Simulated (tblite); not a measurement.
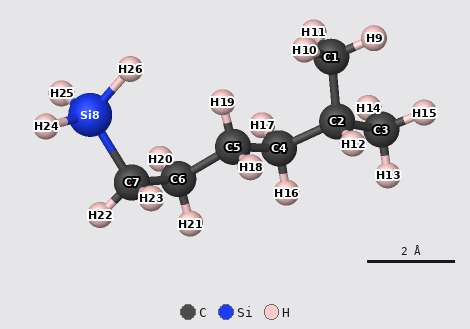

The starting structure (ball-and-stick view, seen at a tilt; atoms are numbered from 1 in the order of the input).

## Geometry relaxation, with input and output: C7H18Si (part 1 of 2)

The run: geometry relaxation of C7H18Si, SMILES CC(C)CCCC[SiH3]. Method and program: GFN2-xTB geometry optimisation, gas phase (tblite 0.8.0).

**Output**
```
step      E/eV     max force
  0    -704.81466    1.056
  1    -704.86078    0.444
  2    -704.86994    0.166
  3    -704.87416    0.111
  4    -704.87655    0.138
  5    -704.87835    0.110
  6    -704.87971    0.134
  7    -704.88103    0.098
  8    -704.88204    0.079
  9    -704.88280    0.068
 10    -704.88344    0.065
 11    -704.88412    0.060
 12    -704.88478    0.064
 13    -704.88534    0.051
 14    -704.88576    0.042
 15    -704.88613    0.044
 16    -704.88649    0.050
 17    -704.88680    0.038
 18    -704.88680    0.038
 19    -704.88694    0.035
 20    -704.88720    0.035
 21    -704.88728    0.033
 22    -704.88754    0.034
 23    -704.88770    0.037
 24    -704.88788    0.030
 25    -704.88804    0.030
 26    -704.88823    0.034
 27    -704.88842    0.034
 28    -704.88863    0.031
 29    -704.88885    0.035
 30    -704.88911    0.038
 31    -704.88938    0.035
 32    -704.88962    0.033
 33    -704.88987    0.035
 34    -704.89017    0.037
 35    -704.89053    0.036
 36    -704.89085    0.034
 37    -704.89104    0.027
 38    -704.89114    0.021
 39    -704.89124    0.023
 40    -704.89137    0.023
 41    -704.89151    0.028
 42    -704.89166    0.026
 43    -704.89182    0.025
 44    -704.89201    0.027
 45    -704.89218    0.025
 46    -704.89232    0.027
 47    -704.89244    0.027
 48    -704.89260    0.028
 49    -704.89280    0.031
 50    -704.89298    0.022
 51    -704.89311    0.022
 52    -704.89320    0.019
 53    -704.89331    0.024
 54    -704.89343    0.025
 55    -704.89357    0.021
 56    -704.89369    0.026
 57    -704.89380    0.031
 58    -704.89392    0.027
 59    -704.89403    0.022
 60    -704.89413    0.024
 61    -704.89424    0.025
 62    -704.89436    0.029
 63    -704.89448    0.022
 64    -704.89456    0.017
 65    -704.89461    0.014
 66    -704.89466    0.016
 67    -704.89471    0.017
 68    -704.89476    0.017
 69    -704.89482    0.019
 70    -704.89489    0.028
 71    -704.89498    0.032
 72    -704.89511    0.026
 73    -704.89528    0.026
 74    -704.89551    0.034
 75    -704.89584    0.042
 76    -704.89625    0.043
 77    -704.89663    0.039
 78    -704.89690    0.032
 79    -704.89703    0.032
 80    -704.89715    0.036
 81    -704.89725    0.022
 82    -704.89739    0.019
 83    -704.89746    0.021
 84    -704.89757    0.020
 85    -704.89767    0.018
 86    -704.89777    0.020
 87    -704.89786    0.021
 88    -704.89794    0.018
 89    -704.89801    0.016
 90    -704.89809    0.019
 91    -704.89818    0.023
 92    -704.89830    0.024
 93    -704.89841    0.020
 94    -704.89849    0.018
 95    -704.89854    0.018
 96    -704.89859    0.018
 97    -704.89864    0.016
 98    -704.89873    0.018
 99    -704.89878    0.018
100    -704.89886    0.022
101    -704.89893    0.025
102    -704.89903    0.025
103    -704.89911    0.024
104    -704.89918    0.019
105    -704.89925    0.017
106    -704.89931    0.017
107    -704.89937    0.024
108    -704.89944    0.025
109    -704.89948    0.015
110    -704.89950    0.011
111    -704.89953    0.011
112    -704.89956    0.018
113    -704.89959    0.020
114    -704.89962    0.012
115    -704.89964    0.009
116    -704.89965    0.009
117    -704.89966    0.013
118    -704.89967    0.007
119    -704.89968    0.006
120    -704.89969    0.005
121    -704.89970    0.007
122    -704.89970    0.006
123    -704.89971    0.006
124    -704.89971    0.004
125    -704.89972    0.004
126    -704.89972    0.005
127    -704.89973    0.004
128    -704.89973    0.005
129    -704.89974    0.005
130    -704.89975    0.007
131    -704.89976    0.006
132    -704.89976    0.006
133    -704.89977    0.006
134    -704.89979    0.009
135    -704.89981    0.013
136    -704.89983    0.013
137    -704.89985    0.009
138    -704.89987    0.007
139    -704.89988    0.009
140    -704.89990    0.012
141    -704.89993    0.010
142    -704.89995    0.009
143    -704.89997    0.008
144    -704.89999    0.011
145    -704.90001    0.013
146    -704.90004    0.010
147    -704.90005    0.006
148    -704.90006    0.007
149    -704.90007    0.007
150    -704.90008    0.007
151    -704.90009    0.006
152    -704.90009    0.004
153    -704.90010    0.004
154    -704.90010    0.006
155    -704.90011    0.006
156    -704.90011    0.005
157    -704.90012    0.005
158    -704.90012    0.005
159    -704.90013    0.006
160    -704.90014    0.006
161    -704.90014    0.005
162    -704.90015    0.007
163    -704.90016    0.006
164    -704.90017    0.006
165    -704.90018    0.005
166    -704.90019    0.007
167    -704.90020    0.008
168    -704.90021    0.008
169    -704.90022    0.008
170    -704.90023    0.007
171    -704.90024    0.006
172    -704.90025    0.007
173    -704.90026    0.005
174    -704.90026    0.005
175    -704.90027    0.005
176    -704.90027    0.004
```

**Trajectory as extended XYZ (Å, eV, eV/Å), 12 frames, from step=0 to step=176**
```
26
Properties=species:S:1:pos:R:3:forces:R:3 step=0 energy=-704.81466
C    -2.2236   -0.8719    1.1529   -0.2870   0.0360   0.0620
C    -2.1902    0.1436   -0.0051    0.3840  -0.3830   0.3820
C    -3.3720   -0.0861   -0.9214   -0.8400   0.1110  -0.2400
C    -0.8764    0.0611   -0.8097    0.0260  -0.3860   0.7440
C     0.3688    0.4069    0.0256    0.0470  -0.1140  -0.4540
C     1.6194    0.4276   -0.8675    0.0940   0.3150   0.3240
C     2.8939    0.8511   -0.1155   -0.2320   0.5080  -0.0890
Si    3.6595   -0.3933    1.0605   -0.1840  -0.8600   0.5850
H    -3.1969   -0.8365    1.6633    0.2380   0.0320  -0.2350
H    -1.4707   -0.6547    1.9095    0.0270  -0.0120  -0.1650
H    -2.0813   -1.8930    0.7902    0.0450   0.2040  -0.0050
H    -2.2761    1.1443    0.4305    0.0530   0.0490  -0.0350
H    -3.3950    0.6593   -1.7217    0.0850  -0.1340   0.0520
H    -3.3486   -1.0797   -1.3813    0.0430   0.2080   0.1640
H    -4.3274    0.0221   -0.3740    0.4710  -0.1580  -0.1840
H    -0.9448    0.7414   -1.6428    0.0030   0.3050  -0.3330
H    -0.7602   -0.9519   -1.2147   -0.0610   0.1230   0.0750
H     0.2330    1.3869    0.4831    0.0170   0.0850  -0.0070
H     0.4990   -0.3167    0.8304    0.0390  -0.0380  -0.0850
H     1.7696   -0.5518   -1.3286   -0.0240   0.0320   0.0780
H     1.4594    1.1527   -1.6750   -0.0850  -0.1050   0.0280
H     3.6583    1.0905   -0.8579   -0.0290   0.1110  -0.0670
H     2.7062    1.7860    0.4483   -0.0400  -0.3090  -0.3590
H     4.8980    0.1436    1.6371   -0.0800   0.0130  -0.0420
H     3.9747   -1.6467    0.3301   -0.0750   0.2690   0.1540
H     2.7025   -0.7125    2.1672    0.3630   0.0990  -0.3480
26
Properties=species:S:1:pos:R:3:forces:R:3 step=16 energy=-704.88649
C    -2.2240   -0.8694    1.1514    0.0010  -0.0040   0.0030
C    -2.1778    0.1444    0.0106   -0.0160  -0.0050   0.0170
C    -3.3689   -0.0772   -0.9216    0.0060  -0.0010   0.0000
C    -0.8704    0.0513   -0.7836   -0.0110  -0.0060   0.0020
C     0.3803    0.4051    0.0201   -0.0010   0.0030   0.0080
C     1.6197    0.4439   -0.8694   -0.0070  -0.0090  -0.0180
C     2.8824    0.8703   -0.1216    0.0030   0.0050  -0.0100
Si    3.6169   -0.4162    1.0709   -0.0210  -0.0350   0.0290
H    -3.1923   -0.8340    1.6474    0.0190   0.0010  -0.0010
H    -1.4569   -0.6613    1.8929   -0.0070  -0.0160  -0.0120
H    -2.0741   -1.8762    0.7658    0.0050   0.0080   0.0180
H    -2.2551    1.1514    0.4362    0.0100   0.0100   0.0030
H    -3.3750    0.6537   -1.7273    0.0150   0.0020   0.0030
H    -3.3216   -1.0716   -1.3611   -0.0080   0.0040  -0.0030
H    -4.3049    0.0116   -0.3740    0.0090  -0.0030  -0.0050
H    -0.9384    0.7333   -1.6357    0.0070   0.0010  -0.0020
H    -0.7683   -0.9602   -1.1834    0.0090  -0.0180   0.0020
H     0.2414    1.3829    0.4884    0.0040   0.0210  -0.0060
H     0.5369   -0.3233    0.8161   -0.0070  -0.0220  -0.0060
H     1.7725   -0.5416   -1.3153    0.0090  -0.0240  -0.0030
H     1.4355    1.1416   -1.6927    0.0010   0.0300   0.0110
H     3.6502    1.1122   -0.8602    0.0230   0.0020  -0.0160
H     2.6787    1.8000    0.4135   -0.0140   0.0120   0.0140
H     4.8517    0.1379    1.6287    0.0190   0.0130   0.0090
H     3.9290   -1.6472    0.3401   -0.0260   0.0070  -0.0190
H     2.7118   -0.7387    2.1769   -0.0220   0.0240  -0.0180
26
Properties=species:S:1:pos:R:3:forces:R:3 step=32 energy=-704.88962
C    -2.2159   -0.8755    1.1579   -0.0030  -0.0080   0.0100
C    -2.1698    0.1364    0.0155    0.0100  -0.0050   0.0100
C    -3.3600   -0.0742   -0.9197    0.0040   0.0030   0.0080
C    -0.8652    0.0383   -0.7827    0.0100   0.0060  -0.0040
C     0.3860    0.4000    0.0162    0.0120   0.0020  -0.0060
C     1.6233    0.4501   -0.8774    0.0010   0.0140   0.0060
C     2.8830    0.8798   -0.1246    0.0000  -0.0080  -0.0100
Si    3.5932   -0.4146    1.0732   -0.0250  -0.0030   0.0010
H    -3.1791   -0.8320    1.6619   -0.0120   0.0010  -0.0050
H    -1.4438   -0.6711    1.8948    0.0110   0.0000  -0.0100
H    -2.0739   -1.8852    0.7784   -0.0010   0.0010  -0.0100
H    -2.2411    1.1435    0.4430    0.0130   0.0010  -0.0090
H    -3.3536    0.6612   -1.7212   -0.0010  -0.0020  -0.0050
H    -3.3197   -1.0664   -1.3644   -0.0080   0.0010   0.0040
H    -4.2973    0.0222   -0.3765   -0.0040  -0.0100   0.0050
H    -0.9359    0.7141   -1.6392    0.0010   0.0160  -0.0060
H    -0.7609   -0.9750   -1.1788   -0.0010  -0.0070   0.0260
H     0.2455    1.3771    0.4871   -0.0090  -0.0020  -0.0210
H     0.5444   -0.3293    0.8114    0.0190  -0.0120  -0.0230
H     1.7823   -0.5315   -1.3329   -0.0010   0.0230   0.0240
H     1.4361    1.1566   -1.6930   -0.0120   0.0030   0.0130
H     3.6569    1.1178   -0.8587    0.0000   0.0140  -0.0010
H     2.6763    1.8087    0.4123   -0.0050  -0.0050  -0.0260
H     4.8372    0.1143    1.6385   -0.0060  -0.0120   0.0010
H     3.8721   -1.6448    0.3269   -0.0120  -0.0020   0.0260
H     2.6588   -0.6979    2.1653    0.0180  -0.0120   0.0020
26
Properties=species:S:1:pos:R:3:forces:R:3 step=48 energy=-704.89260
C    -2.2028   -0.8838    1.1587    0.0060  -0.0020   0.0030
C    -2.1533    0.1300    0.0186    0.0020  -0.0040   0.0000
C    -3.3509   -0.0723   -0.9074   -0.0140   0.0030  -0.0070
C    -0.8545    0.0208   -0.7866    0.0140  -0.0010   0.0050
C     0.3969    0.3974    0.0036    0.0120   0.0130  -0.0010
C     1.6279    0.4768   -0.8949   -0.0020  -0.0010   0.0030
C     2.8838    0.8951   -0.1310   -0.0120  -0.0010  -0.0130
Si    3.5480   -0.4105    1.0826   -0.0270   0.0010  -0.0070
H    -3.1607   -0.8265    1.6720    0.0090  -0.0060  -0.0010
H    -1.4180   -0.6956    1.8862    0.0040   0.0020   0.0010
H    -2.0804   -1.8934    0.7713   -0.0080   0.0000   0.0050
H    -2.2116    1.1383    0.4451   -0.0010  -0.0030   0.0010
H    -3.3463    0.6620   -1.7092   -0.0020   0.0140  -0.0160
H    -3.3215   -1.0645   -1.3523    0.0010  -0.0130  -0.0010
H    -4.2834    0.0291   -0.3578   -0.0170  -0.0010   0.0140
H    -0.9304    0.6813   -1.6549    0.0040   0.0020   0.0080
H    -0.7485   -1.0005   -1.1603   -0.0080  -0.0020  -0.0100
H     0.2458    1.3676    0.4840   -0.0190   0.0130  -0.0060
H     0.5742   -0.3369    0.7904    0.0030  -0.0030  -0.0230
H     1.7921   -0.4943   -1.3691    0.0040   0.0100  -0.0010
H     1.4333    1.2002   -1.6942   -0.0010  -0.0100   0.0180
H     3.6694    1.1220   -0.8562    0.0070  -0.0090   0.0050
H     2.6781    1.8306    0.3944    0.0130  -0.0100   0.0120
H     4.8101    0.0735    1.6434    0.0200   0.0010   0.0010
H     3.7683   -1.6623    0.3550    0.0110  -0.0100  -0.0020
H     2.6131   -0.6614    2.1817    0.0030   0.0170   0.0160
26
Properties=species:S:1:pos:R:3:forces:R:3 step=64 energy=-704.89456
C    -2.1874   -0.8937    1.1548    0.0040   0.0010  -0.0070
C    -2.1469    0.1196    0.0134    0.0060   0.0030  -0.0020
C    -3.3572   -0.0762   -0.8991    0.0120   0.0010   0.0060
C    -0.8521    0.0114   -0.8002    0.0010   0.0040   0.0000
C     0.3982    0.4011   -0.0125   -0.0060  -0.0040   0.0050
C     1.6311    0.5041   -0.9056   -0.0080  -0.0040   0.0010
C     2.8886    0.8936   -0.1295   -0.0050   0.0050  -0.0030
Si    3.5213   -0.4133    1.0998    0.0040   0.0050  -0.0010
H    -3.1337   -0.8226    1.6872    0.0090  -0.0060   0.0020
H    -1.3846   -0.7161    1.8653   -0.0050   0.0020   0.0020
H    -2.0875   -1.9052    0.7664   -0.0040  -0.0020  -0.0020
H    -2.1976    1.1275    0.4420   -0.0100  -0.0010   0.0010
H    -3.3580    0.6604   -1.7001   -0.0090  -0.0120   0.0070
H    -3.3389   -1.0689   -1.3451    0.0020   0.0110   0.0030
H    -4.2815    0.0291   -0.3347    0.0080  -0.0010  -0.0150
H    -0.9360    0.6680   -1.6706    0.0070   0.0090   0.0050
H    -0.7443   -1.0108   -1.1714    0.0050   0.0050   0.0030
H     0.2295    1.3647    0.4760    0.0070   0.0040  -0.0070
H     0.5880   -0.3373    0.7669   -0.0050  -0.0100   0.0000
H     1.7942   -0.4524   -1.4083   -0.0020  -0.0030   0.0000
H     1.4414    1.2524   -1.6820   -0.0030  -0.0080  -0.0050
H     3.6858    1.1006   -0.8479   -0.0010   0.0010  -0.0010
H     2.7012    1.8336    0.3944    0.0020   0.0030   0.0040
H     4.8132    0.0352    1.6242    0.0070   0.0000  -0.0040
H     3.6896   -1.6908    0.4037   -0.0110  -0.0060  -0.0020
H     2.6027   -0.5915    2.2264   -0.0030   0.0020   0.0080
```

Run time: the GFN2-xTB geometry optimisation behind this (26 atoms in its input) needed 1.2 s of wall time on one thread of Arm Neoverse V2. The host was shared, so the time is rough.
